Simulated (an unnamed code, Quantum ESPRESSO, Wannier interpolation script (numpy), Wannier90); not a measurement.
# 1T CrTe2 monolayer: intrinsic Hall effects, part 2 of 3

How large a transverse current does the Berry curvature of 1T CrTe2 monolayer drive, and how does it follow the filling?

Quantum ESPRESSO and Wannier90; PBE, plane waves, spinors with spin–orbit coupling; Wannier interpolation.

So far. Step 4 (SCF on spinors): The run ends ferromagnetic, in the typed pattern.

## 8. Wannier90

Level of this step: PBE plane-wave DFT on spinors with spin-orbit coupling, PseudoDojo norm-conserving fully relativistic potentials; Wannier functions (Wannier90).

The subspace is chosen for smoothness across the zone with the frozen states kept; with no localisation steps the functions are the projections of the trial orbitals on that subspace.

Input file w.win:

```
num_wann = 28
num_bands = 94
exclude_bands = 1-28
dis_win_max = 19.29
dis_froz_max = 4.12
dis_num_iter = 100
dis_conv_tol = 1e-7
dis_mix_ratio = 0.8
num_iter = 0
conv_tol = 1e-6
conv_window = 4
num_print_cycles = 50
guiding_centres = true
spinors = true
spn_formatted = true
write_u_matrices = true
begin projections
f=0.000000,0.000000,0.500000:s;d
f=0.333333,0.666667,0.601559:s;p
f=0.666667,0.333333,0.398441:s;p
end projections
begin unit_cell_cart
ang
 3.71213624 0.00000000 -0.00000000
 -1.85606812 3.21480429 -0.00000000
 -0.00000000 -0.00000000 16.20000000
end unit_cell_cart
begin atoms_frac
Cr 0.00000000 0.00000000 0.50000000
Te 0.33333333 0.66666667 0.60155876
Te 0.66666667 0.33333333 0.39844124
end atoms_frac
mp_grid = 4 4 1
begin kpoints
 0.0000000000 0.0000000000 0.0000000000
 0.0000000000 0.2500000000 0.0000000000
 0.0000000000 0.5000000000 0.0000000000
 ... (the rest of the uniform mesh)
end kpoints
```

Command:

```sh
> OMP_NUM_THREADS=1 mpirun -n 4 wannier90.x w > wannier90.out
```

Log:

```text
[excerpt: banners, tables of k-points and intermediate centres left out]
                                    SYSTEM
                                    ------
                              Lattice Vectors (Ang)
                    a_1     3.712136   0.000000  -0.000000
                    a_2    -1.856068   3.214804  -0.000000
                    a_3    -0.000000  -0.000000  16.200000
                   Unit Cell Volume:     193.32742  (Ang^3)
                        Reciprocal-Space Vectors (Ang^-1)
                    b_1     1.692606   0.977227   0.000000
                    b_2     0.000000   1.954453   0.000000
                    b_3     0.000000   0.000000   0.387851
 *----------------------------------------------------------------------------*
 |   Site       Fractional Coordinate          Cartesian Coordinate (Ang)     |
 +----------------------------------------------------------------------------+
 | cr   1   0.00000   0.00000   0.50000   |    0.00000   0.00000   8.10000    |
 | te   1   0.33333   0.66667   0.60156   |   -0.00000   2.14320   9.74525    |
 | te   2   0.66667   0.33333   0.39844   |    1.85607   1.07160   6.45475    |
 *----------------------------------------------------------------------------*
                                ------------
                                K-POINT GRID
                                ------------
             Grid size =  4 x  4 x  1      Total points =   16
 *---------------------------------- MAIN ------------------------------------*
 |  Number of Wannier Functions               :                28             |
 |  Number of Objective Wannier Functions     :                28             |
[... cut ...]
 | Iter  Delta Spread     RMS Gradient      Spread (Ang^2)  |<-- CONV
 +--------------------------------------------------------------------+<-- CONV
 Initial State
      0     0.489E+02     0.0000000000       48.9406375540  <-- CONV
 Final State
  WF centre and spread    1  (  0.000006,  0.000019,  8.100003 )     2.30429373
  WF centre and spread    2  (  0.000000,  0.000019,  8.099991 )     2.51935587
  WF centre and spread    3  ( -0.000000, -0.000000,  8.100000 )     0.79275196
  WF centre and spread    4  (  0.000000, -0.000000,  8.100000 )     1.32979577
  WF centre and spread    5  ( -0.000000,  0.000000,  8.100000 )     0.79384457
  WF centre and spread    6  (  0.000000,  0.000000,  8.100000 )     1.05068142
  WF centre and spread    7  (  0.000000,  0.000000,  8.100000 )     0.79384404
  WF centre and spread    8  ( -0.000000,  0.000000,  8.100000 )     1.05068065
  WF centre and spread    9  ( -0.000000,  0.000000,  8.100000 )     0.78459841
  WF centre and spread   10  ( -0.000000,  0.000000,  8.100000 )     1.15838453
  WF centre and spread   11  (  0.000000, -0.000000,  8.100000 )     0.78459843
  WF centre and spread   12  (  0.000000, -0.000000,  8.100000 )     1.15838428
  WF centre and spread   13  ( -0.000017,  2.143213,  9.722814 )     1.50562516
  WF centre and spread   14  ( -0.000017,  2.143213,  9.722277 )     1.49935971
  WF centre and spread   15  (  0.000001,  2.143205,  9.732174 )     2.59554773
  WF centre and spread   16  ( -0.000000,  2.143205,  9.774234 )     2.47003320
  WF centre and spread   17  (  0.000019,  2.143470,  9.698884 )     2.33652198
  WF centre and spread   18  (  0.000018,  2.132281,  9.721455 )     2.23299546
  WF centre and spread   19  ( -0.000000,  2.142685,  9.698884 )     2.33656747
  WF centre and spread   20  ( -0.000000,  2.154575,  9.721454 )     2.23306604
  WF centre and spread   21  (  1.856085,  1.071592,  6.477186 )     1.50562593
  WF centre and spread   22  (  1.856085,  1.071592,  6.477723 )     1.49935758
  WF centre and spread   23  (  1.856069,  1.071603,  6.467826 )     2.59554863
  WF centre and spread   24  (  1.856068,  1.071603,  6.425765 )     2.47002967
  WF centre and spread   25  (  1.856050,  1.071335,  6.501114 )     2.33651660
  WF centre and spread   26  (  1.856050,  1.082526,  6.478540 )     2.23298497
  WF centre and spread   27  (  1.856069,  1.072123,  6.501120 )     2.33657627
  WF centre and spread   28  (  1.856069,  1.060231,  6.478547 )     2.23306751
  Sum of centres and spreads ( 14.848554, 25.718491,226.799991 )    48.94063758
         Spreads (Ang^2)       Omega I      =    35.548849233
        ================       Omega D      =     0.087604755
                               Omega OD     =    13.304183566
    Final Spread (Ang^2)       Omega Total  =    48.940637554
 Writing checkpoint file w.chk... done
 *---------------------------------------------------------------------------*
 |                               PLOTTING                                    |
 *---------------------------------------------------------------------------*
 All done: wannier90 exiting
```

Hardware: 4 MPI ranks of Arm Neoverse V1, shared host.

Read from the output:

| Quantity | Value |
| --- | --- |
| gauge-invariant spread | 35.55 Å² |
| diagonal spread | 0.08760 Å² |
| off-diagonal spread | 13.30 Å² |
| total spread | 48.94 Å² |

## 9. Check of the interpolation

Before any sum the model is held against the path.

Input file w.win:

```
(the same file with)
geninterp = true
```

Command:

```sh
> OMP_NUM_THREADS=1 postw90.x w > geninterp.out
```

Log:

```text
[excerpt: banners, tables of k-points and intermediate centres left out]
                                    SYSTEM
                                    ------
                              Lattice Vectors (Ang)
                    a_1     3.712136   0.000000  -0.000000
                    a_2    -1.856068   3.214804  -0.000000
                    a_3    -0.000000  -0.000000  16.200000
                   Unit Cell Volume:     193.32742  (Ang^3)
                        Reciprocal-Space Vectors (Ang^-1)
                    b_1     1.692606   0.977227   0.000000
                    b_2     0.000000   1.954453   0.000000
                    b_3     0.000000   0.000000   0.387851
 *----------------------------------------------------------------------------*
 |   Site       Fractional Coordinate          Cartesian Coordinate (Ang)     |
 +----------------------------------------------------------------------------+
 | cr   1   0.00000   0.00000   0.50000   |    0.00000   0.00000   8.10000    |
 | te   1   0.33333   0.66667   0.60156   |   -0.00000   2.14320   9.74525    |
 | te   2   0.66667   0.33333   0.39844   |    1.85607   1.07160   6.45475    |
 *----------------------------------------------------------------------------*
 *-------------------------------- POSTW90 -----------------------------------*
 |  Number of Wannier Functions               :                28             |
 |  Number of electrons per state             :                 1             |
 |  Scissor shift applied to conduction bands :             0.000             |
 |  Number of valence bands                   :       not defined             |
 |  Fermi energy (eV)                         :             0.000             |
 |  Output verbosity (1=low, 5=high)          :                 1             |
[... cut ...]
 *----------------------------------------------------------------------------*
 *----------------------------------------------------------------------------*
 *------------------------Generic Band Interpolation--------------------------*
 |  Compute Properties at given k-points      :                 T             |
 |  Calculate band gradients                  :                 F             |
 |  Write data into a single file             :                 T             |
 *----------------------------------------------------------------------------*
 *---------------------------------- K-MESH ----------------------------------*
 +----------------------------------------------------------------------------+
 |                    Distance to Nearest-Neighbour Shells                    |
 |                    ------------------------------------                    |
 |          Shell             Distance (Ang^-1)          Multiplicity         |
 |          -----             -----------------          ------------         |
 +----------------------------------------------------------------------------+
 | The b-vectors are chosen automatically                                     |
 | The following shells are used:                       1,  2                 |
 +----------------------------------------------------------------------------+
 |                        Shell   # Nearest-Neighbours                        |
 |                        -----   --------------------                        |
 |                          1               2                                 |
 |                          2               6                                 |
 +----------------------------------------------------------------------------+
 | Completeness relation is fully satisfied [Eq. (B1), PRB 56, 12847 (1997)]  |
 +----------------------------------------------------------------------------+
 |                  b_k Vectors (Ang^-1) and Weights (Ang^2)                  |
 |                  ----------------------------------------                  |
 |            No.         b_k(x)      b_k(y)      b_k(z)        w_b           |
 |            ---        --------------------------------     --------        |
 +----------------------------------------------------------------------------+
 |                           b_k Directions (Ang^-1)                          |
 |                           -----------------------                          |
 |            No.           x           y           z                         |
 |            ---        --------------------------------                     |
 +----------------------------------------------------------------------------+
 Reading restart information from file w.chk :
 written on   at 20:57:54 ... done
 *---------------------------------------------------------------------------*
 |                      Generic Band Interpolation routines                  |
 *---------------------------------------------------------------------------*
 |                                All done.                                  |
 *---------------------------------------------------------------------------*
 *===========================================================================*
 *===========================================================================*
 All done: postw90 exiting
```

The job ended (1 MPI rank).

Wannier model against the run's bands. The electronic bands at the labelled points (eV, zero at the Fermi level; # counts the bands kept):

```csv
point,#12,#13,#14,#15,#16,#17,#18,#19
Γ,1.02,1.18,1.64,1.65,1.71,1.77,1.87,2.75
M,-0.71,-0.58,-0.53,-0.48,1.07,2.05,2.40,2.42
K,-1.42,-0.82,-0.45,-0.37,1.60,1.71,2.27,2.39
Γ,1.02,1.18,1.64,1.65,1.71,1.77,1.87,2.75
```

The same for DFT:

```csv
point,#12,#13,#14,#15,#16,#17,#18,#19
Γ,1.02,1.18,1.64,1.65,1.71,1.77,1.87,2.75
M,-0.71,-0.58,-0.53,-0.48,1.07,2.05,2.40,2.42
K,-1.45,-0.83,-0.39,-0.33,1.49,1.56,2.25,2.42
Γ,1.02,1.18,1.64,1.65,1.71,1.77,1.87,2.75
```

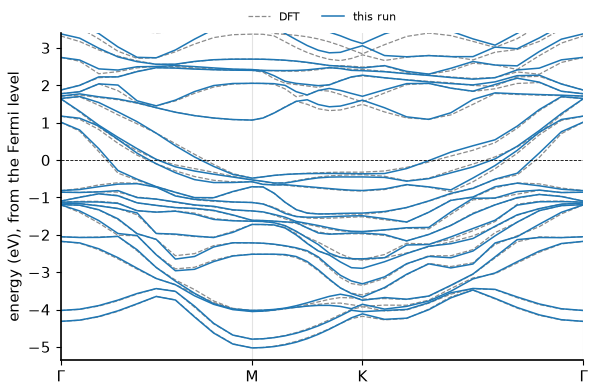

Electronic bands along the path; dashed: DFT.

Read from the output:

- miss along the path near the Fermi energy, r.m.s.: 0.0375 eV
- miss along the path near the Fermi energy, largest: 0.1325 eV

## 10. Hall conductivity by postw90

postw90 sums the same curvature point by point at zero temperature, here on a coarse mesh as a check of size and sign.

Input file w.win:

```
(the same file with)
berry = true
berry_task = ahc
berry_kmesh = 48 48 1
berry_curv_adpt_kmesh = 5
berry_curv_adpt_kmesh_thresh = 100
fermi_energy_min = 0.1243
fermi_energy_max = 2.1243
fermi_energy_step = 0.1
```

Command:

```sh
> OMP_NUM_THREADS=1 mpirun -n 4 postw90.x w > ahc.out
```

Log:

```text
[excerpt: banners, tables of k-points and intermediate centres left out]
                                    SYSTEM
                                    ------
                              Lattice Vectors (Ang)
                    a_1     3.712136   0.000000  -0.000000
                    a_2    -1.856068   3.214804  -0.000000
                    a_3    -0.000000  -0.000000  16.200000
                   Unit Cell Volume:     193.32742  (Ang^3)
                        Reciprocal-Space Vectors (Ang^-1)
                    b_1     1.692606   0.977227   0.000000
                    b_2     0.000000   1.954453   0.000000
                    b_3     0.000000   0.000000   0.387851
 *----------------------------------------------------------------------------*
 |   Site       Fractional Coordinate          Cartesian Coordinate (Ang)     |
 +----------------------------------------------------------------------------+
 | cr   1   0.00000   0.00000   0.50000   |    0.00000   0.00000   8.10000    |
 | te   1   0.33333   0.66667   0.60156   |   -0.00000   2.14320   9.74525    |
 | te   2   0.66667   0.33333   0.39844   |    1.85607   1.07160   6.45475    |
 *----------------------------------------------------------------------------*
 *-------------------------------- POSTW90 -----------------------------------*
 |  Number of Wannier Functions               :                28             |
 |  Number of electrons per state             :                 1             |
 |  Scissor shift applied to conduction bands :             0.000             |
 |  Number of valence bands                   :       not defined             |
 |  Fermi energy     :      21 steps from    0.124 to    2.124 eV             |
 |  Output verbosity (1=low, 5=high)          :                 1             |
[... cut ...]
 ==========     0.2491     0.0032    53.0478
 Fermi energy (ev):    1.1243
  Points triggering refinement:    1( 0.04%)
 AHC (S/cm)       x          y          z
 ==========     0.2048     0.0625    39.7287
 Fermi energy (ev):    1.2243
  Points triggering refinement:    0( 0.00%)
 AHC (S/cm)       x          y          z
 ==========     0.0724     0.0751    60.5008
 Fermi energy (ev):    1.3243
  Points triggering refinement:    0( 0.00%)
 AHC (S/cm)       x          y          z
 ==========     0.1240    -0.2115    82.3818
 Fermi energy (ev):    1.4243
  Points triggering refinement:    0( 0.00%)
 AHC (S/cm)       x          y          z
 ==========     0.0914    -0.1916    71.5843
 Fermi energy (ev):    1.5243
  Points triggering refinement:    1( 0.04%)
 AHC (S/cm)       x          y          z
 ==========    -0.0390    -0.5424    63.0165
 Fermi energy (ev):    1.6243
  Points triggering refinement:    0( 0.00%)
 AHC (S/cm)       x          y          z
 ==========    -0.1311    -0.6351    68.7517
 Fermi energy (ev):    1.7243
  Points triggering refinement:    0( 0.00%)
 AHC (S/cm)       x          y          z
 ==========     0.0092    -0.8369    49.5809
 Fermi energy (ev):    1.8243
  Points triggering refinement:    0( 0.00%)
 AHC (S/cm)       x          y          z
 ==========     0.0516    -0.9819    19.1950
 Fermi energy (ev):    1.9243
  Points triggering refinement:    0( 0.00%)
 AHC (S/cm)       x          y          z
 ==========    -0.1306    -1.0110     6.6686
 Fermi energy (ev):    2.0243
  Points triggering refinement:    0( 0.00%)
 AHC (S/cm)       x          y          z
 ==========    -0.0137    -0.8349   -28.2323
 Fermi energy (ev):    2.1243
  Points triggering refinement:    0( 0.00%)
 AHC (S/cm)       x          y          z
 ==========     0.0741    -0.5302   -70.9212
 *===========================================================================*
 *===========================================================================*
 All done: postw90 exiting
```

Hardware: 4 MPI ranks.

T = 0 K, mesh [48, 48, 1]. The anomalous Hall conductivity, xy by shift of the Fermi energy, zero at the Fermi energy typed for the model:

```csv
shift of the Fermi energy (eV),"anomalous Hall conductivity, xy (e²/h)"
-1.000,-2.35
-0.900,-2.98
-0.800,-0.281
-0.700,-0.567
-0.600,0.316
-0.500,0.612
-0.400,-0.014
-0.300,0.409
-0.200,0.357
-0.100,0.222
0.000,0.166
0.100,0.253
0.200,0.345
0.300,0.299
0.400,0.263
0.500,0.288
0.600,0.207
0.700,0.08
0.800,0.028
0.900,-0.118
1.000,-0.296
```

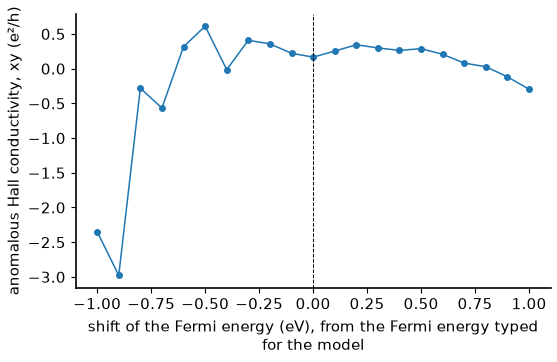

Anomalous Hall conductivity, xy, plotted against shift of the Fermi energy.

The scan is centred on the Fermi energy typed for the model. At zero temperature and on this coarse mesh it is a rough check: at zero shift it gives 0.166 against 0.218 from the script's dense sum, whose Fermi energy is moved by -30 meV.

(Part 2 of 3 ends here.)

[Logs and program files are shortened in this print: banners, set-up blocks, solver, clock and traceback lines can be left out without a mark of their own.]

[Logs are printed without paths, hosts, clocks, repeated set-up lines and the standing remarks that a program may print on its own settings, such as how far it seeks lower states.]

[Hosts, paths, dates, database ids (printed as entryN), source tags and the programs' standing remarks are cut or masked in the printed files.]

[Where a cell is said to come from a database of computed structures, the database is the Materials Project.]

[Lattice constants of own cells that a recipe calls measured were typed without a cited source.]

[This study's Quantum ESPRESSO runs used version 7.5.]
